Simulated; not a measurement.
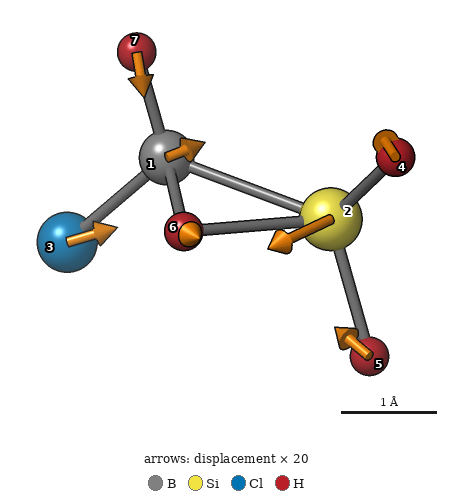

This is a relaxation of BSiH4Cl. The starting structure is drawn; orange arrows show the displacements, 20 times their true length. The two geometries are superimposed by the best rigid fit.

A ball-and-stick model, seen at a tilt.

All numbers below come from an electronic-structure code, RKS PBE0-D4/def2-TZVP.

Input
```yaml
crystal:
  periodic: [false, false, false]
  atoms:
    - {symbol: B, position_ang: [0.890498, -0.075841, 0.172412]}
    - {symbol: Si, position_ang: [-0.810244, -0.019481, -0.740435]}
    - {symbol: Cl, position_ang: [1.876738, 1.377654, 0.479191]}
    - {symbol: H, position_ang: [-1.708567, -1.225355, -0.697773]}
    - {symbol: H, position_ang: [-1.621876, 1.239771, -0.877949]}
    - {symbol: H, position_ang: [-0.365614, 0.034297, 0.876153]}
    - {symbol: H, position_ang: [1.322106, -1.175848, 0.451088]}
basis:
  gaussian: {orbitals: def2-TZVP}
hamiltonian: {xc: pbe0, dispersion: d4}
relax: {f_tol: 0.005, max_steps: 200}
```

Launched with:
```bash
dft run in.yaml --threads 2 --pin off --events-out ev --progress --plain --max-ram 4352MiB
```

Question: Which element moves most?

Answer: Silicon: up to 0.048 Å, against 0.035 Å for hydrogen.

Question: What happened in the run?

Answer: Over 8 geometry steps the energy falls by 2.63 kJ/mol. Largest force component: 0.47 eV/Å at the start, 0.0038 eV/Å at the end. The largest move after the best rigid fit is that of Si2, 0.048 Å. Largest moves by element: Si 0.048 Å, H 0.035 Å, Cl 0.029 Å, B 0.024 Å. Near-neighbour distances that change, for instance: Si2–H6 1.677 → 1.633 Å, B1–Si2 1.931 → 1.903 Å, B1–H6 1.444 → 1.471 Å, Si2–H4 1.504 → 1.482 Å. Cost: 15 s on 2 threads of Intel Xeon 6975P-C (shared host).
